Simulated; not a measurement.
Input of the run:

```
crystal:
  lattice:
    - [-4.87214966, 4.87214966, 4.87214966]
    - [4.87214966, -4.87214966, 4.87214966]
    - [4.87214966, 4.87214966, -4.87214966]
  atoms:
    - { symbol: Na, position: [0.0, 0.0, 0.0] }
    - { symbol: Ca, position: [0.0, 0.25, 0.75] }
    - { symbol: Ca, position: [0.0, 0.5, 0.5] }
    - { symbol: Ca, position: [0.0, 0.75, 0.25] }
    - { symbol: Ca, position: [0.25, 0.0, 0.75] }
    - { symbol: Ca, position: [0.25, 0.25, 0.5] }
    - { symbol: Ca, position: [0.25, 0.5, 0.25] }
    - { symbol: Ca, position: [0.25, 0.75, 0.0] }
    - { symbol: Ca, position: [0.5, 0.0, 0.5] }
    - { symbol: Ca, position: [0.5, 0.25, 0.25] }
    - { symbol: Ca, position: [0.5, 0.5, 0.0] }
    - { symbol: Ca, position: [0.5, 0.75, 0.75] }
    - { symbol: Ca, position: [0.75, 0.0, 0.25] }
    - { symbol: Ca, position: [0.75, 0.25, 0.0] }
    - { symbol: Ca, position: [0.75, 0.5, 0.75] }
    - { symbol: Ca, position: [0.75, 0.75, 0.5] }
    - { symbol: O, position: [0.5, 0.5, 0.5] }
    - { symbol: O, position: [0.5, 0.75, 0.25] }
    - { symbol: O, position: [0.5, 0.0, 0.0] }
    - { symbol: O, position: [0.5, 0.25, 0.75] }
    - { symbol: O, position: [0.75, 0.5, 0.25] }
    - { symbol: O, position: [0.750892369, 0.750892369, 0.0], spin: 0.1667 }
    - { symbol: O, position: [0.750892369, 0.0, 0.750892369], spin: 0.1667 }
    - { symbol: O, position: [0.75, 0.25, 0.5] }
    - { symbol: O, position: [0.0, 0.5, 0.0] }
    - { symbol: O, position: [0.0, 0.750892369, 0.750892369], spin: 0.1667 }
    - { symbol: O, position: [0.0, 0.0, 0.5] }
    - { symbol: O, position: [0.0, 0.249107631, 0.249107631], spin: 0.1667 }
    - { symbol: O, position: [0.25, 0.5, 0.75] }
    - { symbol: O, position: [0.25, 0.75, 0.5] }
    - { symbol: O, position: [0.249107631, 0.0, 0.249107631], spin: 0.1667 }
    - { symbol: O, position: [0.249107631, 0.249107631, 0.0], spin: 0.1667 }
kpoints:
  mp_grid: { grid: [3, 3, 3], shift: [0.5, 0.5, 0.5] }
magnetization:
  spin_polarized: true
scf:
  occupations: { method: fermi_dirac, width: 0.0147 }
  lower_state_search: "off"
  max_iter: 200
hamiltonian:
  pseudopotentials: { kind: paw }
  xc: r2scan
basis:
  ecutwfc: 500
  fft_grid_basis: typed
output:
  forces: true
  stress: true
  eigenvalues: true
  bader: true
  populations: true
  elf: true
  write_potential: true
  volumetric_format: npy
  dos:
    e_range: [-12, 8]
    de: 0.05
    projected: { site_lists: { Ca: [Ca], Na: [Na], O: [O] } }
checkpoint:
  read: saved_state
```

What Bader charges does it give?

The Bader charges are Ca +1.54 e, Na +0.86 e and O from −1.52 to −1.45 e. Summed over the cell, Ca gives up most (23.0 e) and O takes most (23.9 e). O has the largest basins, 17.1 Å³ on average, and Na the smallest, 7.9 Å³.

The atoms aren't at rest in this cell (largest force 0.9 eV/Å), so the relaxed material can differ.

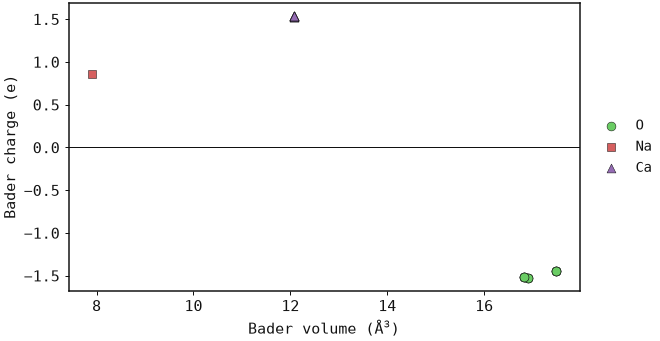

Bader charges of the atoms (positive: electrons lost), against the volumes of their basins.

Simulated data, not a measurement (program: the program).

The run behind this (32 atoms in its input) took 2.2 min of wall time on 4 threads (processor not recorded). The program was a development build.
